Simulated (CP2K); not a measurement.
# 2-formylthiazole: bond lengths and angles

2-formylthiazole (C₄H₃NOS), its geometry optimised with PBE in CP2K. Hydrogen atoms carry no label.

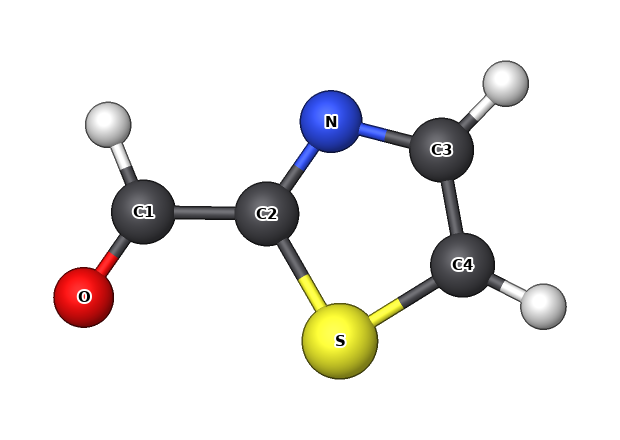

All atoms other than hydrogen lie in one plane, to within 0.01 Å. Among the bonds without hydrogen the shortest is an O–C bond with 1.228 Å, the longest a C–S bond with 1.744 Å.

| bond | length (Å) |
| --- | --- |
| O–C1 | 1.228 |
| C1–C2 | 1.469 |
| C2–N | 1.324 |
| C2–S | 1.744 |
| N–C3 | 1.363 |
| C3–C4 | 1.383 |
| C4–S | 1.706 |

| angle | degrees |
| --- | --- |
| O–C1–C2 | 124.0 |
| C1–C2–N | 123.8 |
| C1–C2–S | 121.5 |
| N–C2–S | 114.7 |
| C2–N–C3 | 110.4 |
| N–C3–C4 | 115.4 |
| C3–C4–S | 110.6 |
| C2–S–C4 | 88.9 |

Cost of the run (CP2K, relaxation, PBE, C4H3NOS, 10 atoms, basis TZV2P-MOLOPT): 4.8 min of wall time on 2 threads of Arm Neoverse V1, shared host.
